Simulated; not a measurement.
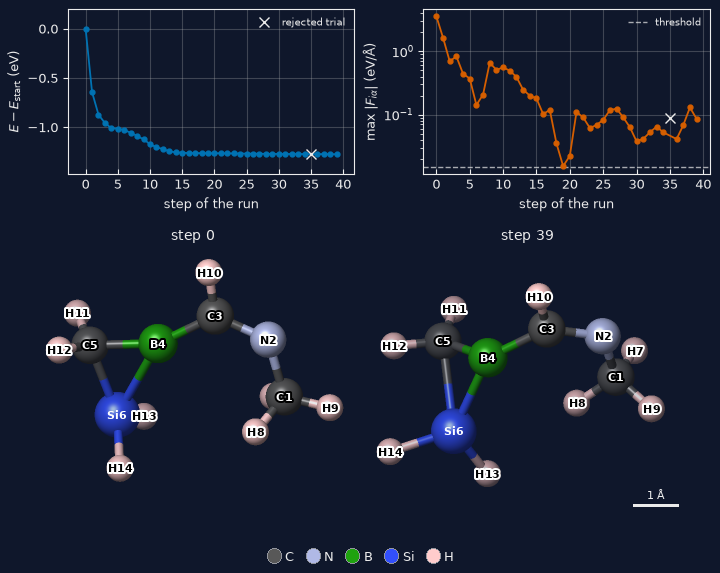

First and last geometry of a relaxation of C$_{3}$H$_{8}$BNSi, with the history of the run. Style: ball-and-stick. Shown at a tilt.

The run was meant to prepare an end point of a later path (torsion) calculation, from a guessed geometry; whether the relaxed structure still is that end point isn't judged here.

The calculation used RKS revPBE-D4/6-31G*.

The input:
```yaml
crystal:
  periodic: [false, false, false]
  atoms:
    - { symbol: C, position_ang: [-0.0892, -2.2788, -0.0269] }
    - { symbol: "N", position_ang: [1.1167, -1.7302, -0.5436] }
    - { symbol: C, position_ang: [1.3965, -0.4739, -0.6351] }
    - { symbol: B, position_ang: [0.5466, 0.7026, -0.1792] }
    - { symbol: C, position_ang: [0.1606, 2.2172, -0.001] }
    - { symbol: Si, position_ang: [-1.295, 1.3872, 0.5872] }
    - { symbol: H, position_ang: [-0.952, -1.8558, -0.6556] }
    - { symbol: H, position_ang: [-0.2406, -1.9082, 1.0125] }
    - { symbol: H, position_ang: [-0.1246, -3.325, -0.0447] }
    - { symbol: H, position_ang: [2.4035, -0.1997, -0.9919] }
    - { symbol: H, position_ang: [0.0232, 2.7704, -0.9198] }
    - { symbol: H, position_ang: [0.7844, 2.7077, 0.8314] }
    - { symbol: H, position_ang: [-2.3783, 1.0337, -0.4064] }
    - { symbol: H, position_ang: [-1.3648, 0.9237, 2.0019] }
basis:
  gaussian: { orbitals: "6-31G*" }
hamiltonian:
  xc: revpbe
  dispersion: d4
relax:
  f_tol: 0.015
  max_steps: 40
output:
  orbitals: {}
```

Command:
```bash
dft run input.yaml --threads 2 --pin off --max-ram 3072MiB --backend cpu --events-out ev --progress --plain --runs-dir out
```

Q: Read the history and describe the run.

A: The relaxation stopped without meeting its thresholds, so the last structure isn't shown to be converged. It used up its limit of 40 steps. After 38 accepted moves (39 points after the start) the energy has fallen by 1.273 eV. Largest force component: 3.6 eV/Å at the start, 0.085 eV/Å at the end. The line search rejected the trial step at point 35 of the run, counted from 0. H13 moves most after the best rigid fit: 1.80 Å. By element the largest moves are H 1.80 Å, Si 0.85 Å, C 0.66 Å, B 0.55 Å, N 0.11 Å. Near-neighbour distances that change, for instance: C5–Si6 1.776 → 2.044 Å, B4–Si6 2.109 → 1.949 Å, C1–H9 1.047 → 1.107 Å, B4–C5 1.573 → 1.514 Å. Bond angles that change, for instance: Si6–C5–H12 113.8° → 90.5°, Si6–C5–H11 114.6° → 136.9°, C3–B4–C5 156.3° → 135.4°. Among other motions, torsion angles change about C1–N2 by about 50°.

Time and hardware: the revPBE-D4/6-31G* relaxation behind this (14 atoms in its input) lasted 1.8 min of wall time on 2 threads of Arm Neoverse V1, with a peak memory of 0.14 GiB. The host was shared with other jobs. The program was a development build.
